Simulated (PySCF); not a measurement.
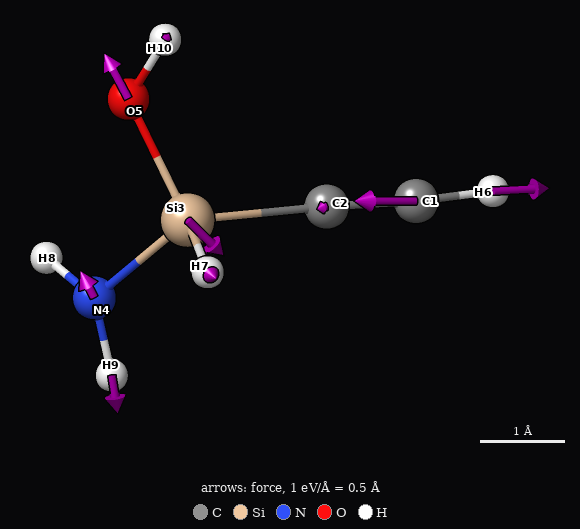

Starting geometry of C$_{2}$H$_{5}$NOSi with the computed forces as purple arrows. The picture is a ball-and-stick view, seen at a tilt.

The start comes from GFN2-xTB. Its atoms were then displaced at random by about 0.01 Å.

Computed with PBE0-D3(BJ)/def2-SVP geometry optimisation, gas phase (PySCF). 

**What follows when this structure is relaxed?**

It isn't relaxed: the largest force vector, on C1, is 1.76 eV/Å. The final displacements have little in common with the starting forces (cosine between the two patterns −0.09). The atom that moves furthest after the best rigid fit is H9 (0.93 Å). By element the largest moves are H 0.93 Å, O 0.24 Å, C 0.21 Å, N 0.18 Å, Si 0.09 Å. Near-neighbour distances that change, for instance: Si3–O5 1.618 → 1.666 Å, C1–H6 1.040 → 1.076 Å, C2–Si3 1.876 → 1.845 Å, Si3–H7 1.466 → 1.487 Å. Bond angles that change, for instance: N4–Si3–O5 103.3° → 112.7°, Si3–N4–H8 117.5° → 123.1°, Si3–O5–H10 119.5° → 115.0°. Among other motions, groups turn about Si3–O5 by about 40°. The energy falls by 15.5 kJ/mol in 26 geometry steps.

Time and hardware: the PBE0-D3(BJ)/def2-SVP geometry optimisation behind this (10 atoms in its input) took 88 s of wall time on one thread of Arm Neoverse V1, with a peak memory of 0.41 GiB. The host was shared with other jobs.
